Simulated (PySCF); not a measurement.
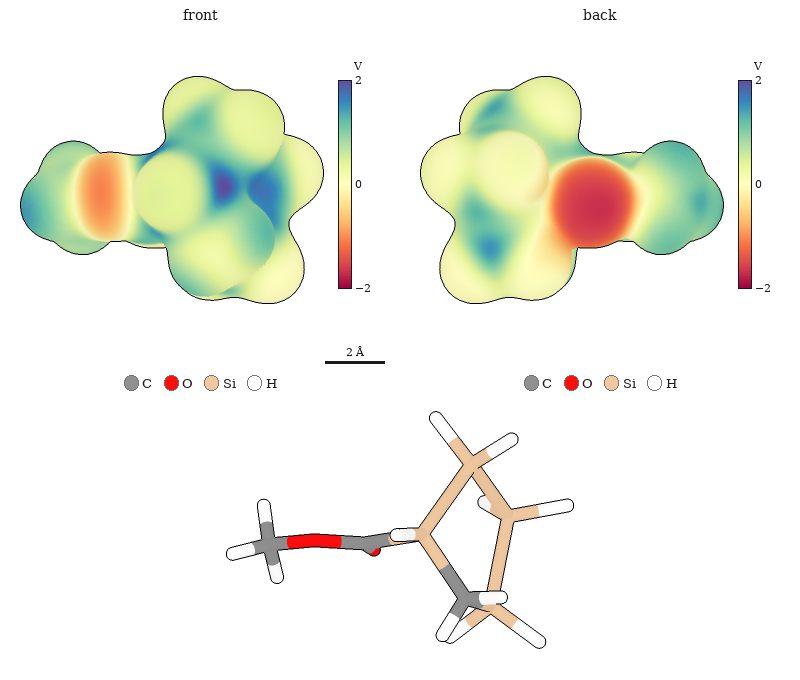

Figure 1: C$_{3}$H$_{12}$O$_{2}$Si$_{4}$. The electrostatic potential painted on the density surface at 0.004 e/bohr³, seen from the front and from behind; red is negative and blue positive. The bare structure is drawn below in the same view.

Geometry: GFN2-xTB.

These are results of PBE0/pcSseg-1, SCF density, gas phase, non-relativistic in PySCF, not measurements.

| atom | x (Å) | y (Å) | z (Å) |
| --- | --- | --- | --- |
| C | 3.5468 | -0.3513 | 1.0540 |
| O | 2.6208 | 0.1160 | 0.0769 |
| C | 1.3227 | -0.0130 | 0.3482 |
| O | 0.9007 | -0.5037 | 1.3775 |
| Si | 0.1398 | 0.7079 | -0.9601 |
| C | -0.9979 | -0.7884 | -1.3224 |
| Si | -1.8975 | -1.4757 | 0.2364 |
| Si | -2.3647 | 0.4050 | 1.5246 |
| Si | -1.1615 | 2.0791 | 0.4055 |
| H | 3.6187 | 0.3685 | 1.8721 |
| H | 3.2142 | -1.3108 | 1.4542 |
| H | 4.5062 | -0.4525 | 0.5529 |
| H | 0.9634 | 1.0477 | -2.1288 |
| H | -1.7470 | -0.4880 | -2.0569 |
| H | -0.4321 | -1.5931 | -1.7915 |
| H | -3.0852 | -2.1934 | -0.2647 |
| H | -1.0696 | -2.5100 | 0.8564 |
| H | -3.8071 | 0.7064 | 1.6015 |
| H | -1.9844 | 0.2823 | 2.9353 |
| H | -0.3323 | 2.9630 | 1.2387 |
| H | -1.9632 | 3.0209 | -0.3933 |

**Which sites attract a positive test charge, and which a negative one?**

A positive charge is drawn to the negative regions and a negative charge to the positive ones. The most negative region (about −1.7 V) lies over O4, the most positive (about +1.8 V) over Si5. O4 is a likely acceptor of a hydrogen bond.

**How polar is the molecule by this calculation?**

Its dipole moment is 1.87 D.

Cost: the PBE0/pcSseg-1 NMR shielding run behind this (21 atoms in its input) took 89 s of wall time on one thread of Arm Neoverse V1, with a peak memory of 1.1 GiB. The host was shared, so the time is rough.
